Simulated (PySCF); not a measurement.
**Run report: C2H10BOPSi, NMR shielding calculation**

C2H10BOPSi, SMILES BP[SiH2]OCC, computed with GIAO wB97X-D/pcSseg-1 NMR shielding, non-relativistic, gas phase (PySCF 2.14.0).

The geometry comes from this level: GFN2-xTB. Figures and captions count atoms from 1; the log counts them from 0 in places.

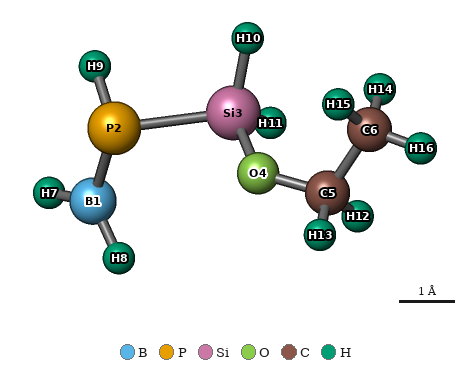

**Figure 1.** The structure (ball-and-stick view, seen at a tilt; atoms are numbered from 1 in the order of the input).

### Results in brief

| quantity | value |
| --- | --- |
| outcome | converged |
| total energy | −813.049638 hartree |
| HOMO | −9.16 eV |
| LUMO | 0.17 eV |
| dipole moment | 2.39 D |
| isotropic shielding, B | 15.3 ppm |
| isotropic shielding, P | 490.4 ppm |
| isotropic shielding, Si | 382.9 ppm |
| isotropic shielding, O | 308.4 ppm |
| isotropic shielding, C | 123.4 to 167.1 ppm |
| hardware | 1 CPU thread, shared host |
| wall time | 45 s |
| peak memory | 0.81 GiB |

### Remarks

Settings chosen away from the usual ones: wB97X-D/pcSseg-1.

### The input
```
{"job": {"kind": "nmr", "xc": "wB97X-D", "basis": "pcSseg-1", "pop": false}, "charge": 0, "multiplicity": 1}
B      3.294781     0.891911    -0.873517
P      2.269903     1.289749     0.587755
Si     0.584144    -0.149955     0.632114
O     -0.462467     0.585087    -0.347189
C     -1.735044     0.184565    -0.770565
C     -2.685758    -0.072104     0.386942
H      4.448929     0.735307    -0.768268
H      2.796042     0.923716    -1.932022
H      2.999074     0.778976     1.642126
H      0.128305    -0.240340     2.024849
H      0.865214    -1.523463     0.177558
H     -1.642442    -0.720384    -1.382657
H     -2.118719     0.993834    -1.400344
H     -2.335763    -0.914951     0.977123
H     -2.733467     0.804639     1.027140
H     -3.680331    -0.290159     0.007547
```

The first line tells a small driver script what to run in PySCF; the rest is the geometry in Å.

Run as:
```bash
OMP_NUM_THREADS=1 python <driver script> task.json out
```

### Log
```
coarse grid: 13792 points
cycle   1  E = -812.9062765245  dE =  6.140e-01  |g| = 6.929e-01  |ddm| = 3.371e+00
cycle   2  E = -812.8796874794  dE =  2.659e-02  |g| = 8.377e-01  |ddm| = 1.071e+00
cycle   3  E = -812.9994544855  dE = -1.198e-01  |g| = 5.679e-02  |ddm| = 6.044e-01
cycle   4  E = -813.0001972444  dE = -7.428e-04  |g| = 2.341e-02  |ddm| = 7.585e-02
cycle   5  E = -813.0003445324  dE = -1.473e-04  |g| = 3.848e-03  |ddm| = 2.779e-02
cycle   6  E = -813.0003507796  dE = -6.247e-06  |g| = 1.108e-03  |ddm| = 8.100e-03
final grid: 122408 points
cycle   7  E = -813.0496326478  dE = -1.271e-04  |g| = 4.205e-03  |ddm| = 3.417e-02
cycle   8  E = -813.0496363462  dE = -3.698e-06  |g| = 2.664e-03  |ddm| = 9.143e-03
cycle   9  E = -813.0496379444  dE = -1.598e-06  |g| = 5.586e-04  |ddm| = 2.761e-03
cycle  10  E = -813.0496380247  dE = -8.024e-08  |g| = 3.396e-04  |ddm| = 9.628e-04
cycle  11  E = -813.0496380485  dE = -2.377e-08  |g| = 7.227e-05  |ddm| = 3.997e-04
cycle  12  E = -813.0496380507  dE = -2.254e-09  |g| = 1.925e-05  |ddm| = 1.504e-04
cycle  13  E = -813.0496380510  dE = -3.281e-10  |g| = 7.701e-06  |ddm| = 5.878e-05
```

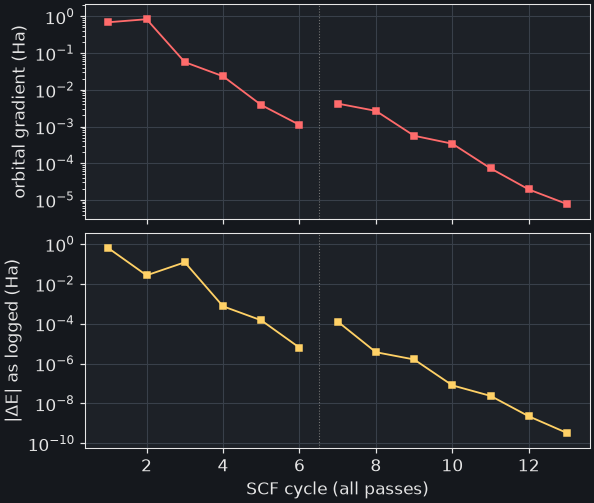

**Figure 2.** Convergence of the self-consistent field: orbital gradient and size of the energy change against the SCF cycle. The dotted line marks the change from a coarse to the final integration grid. The first 6 cycles use a coarse grid, the final grid takes over at cycle 7, and the field converges after 13 cycles in all.

```
converged SCF energy = -813.0496380510

GIAO shielding tensors (ppm)
atom      isotropic    diamagn.    paramagn.     s11        s22        s33       span
  0 B       15.287     195.620    -180.333    -92.683     -8.688    147.233    239.916
  1 P      490.354     971.324    -480.970    375.369    514.439    581.253    205.883
  2 Si     382.942     882.101    -499.159    322.771    358.027    468.028    145.257
  3 O      308.411     400.616     -92.205    257.068    321.520    346.646     89.577
  4 C      123.436     241.296    -117.859     93.113    108.749    168.446     75.333
  5 C      167.069     249.711     -82.642    152.745    165.803    182.657     29.912
  6 H       23.100      28.923      -5.823     14.015     27.067     28.219     14.205
  7 H       23.469      30.449      -6.980     13.792     27.240     29.373     15.581
  8 H       29.390      31.534      -2.144     24.608     27.017     36.544     11.936
  9 H       26.620      31.562      -4.942     22.491     26.391     30.979      8.488
 10 H       26.486      31.693      -5.207     22.785     25.665     31.009      8.224
 11 H       27.868      30.613      -2.745     22.856     27.744     33.003     10.147
 12 H       27.610      29.172      -1.562     22.218     27.461     33.151     10.933
 13 H       30.407      31.275      -0.868     26.558     29.869     34.793      8.235
 14 H       30.314      30.002       0.313     26.903     28.644     35.395      8.492
 15 H       30.704      27.494       3.210     26.944     27.539     37.627     10.683
```

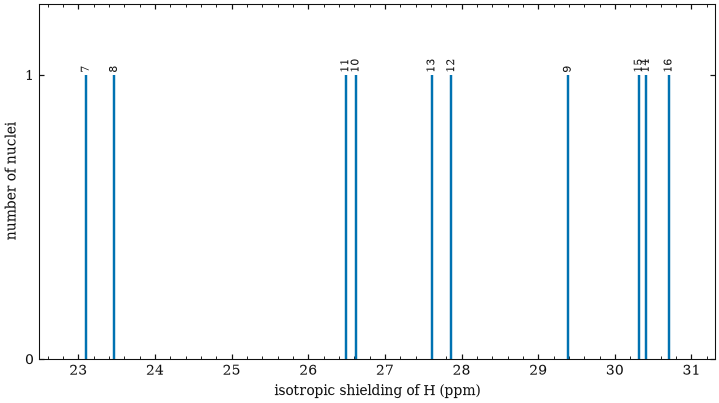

**Figure 3.** Isotropic shieldings of the hydrogen nuclei in this fixed geometry, labelled by atom number; shielding grows to the right, so chemical shift grows to the left. The least shielded is H7 (23.1 ppm), the most shielded H16 (30.7 ppm).

Hardware: one thread of Arm Neoverse N1. The machine was shared with other jobs.
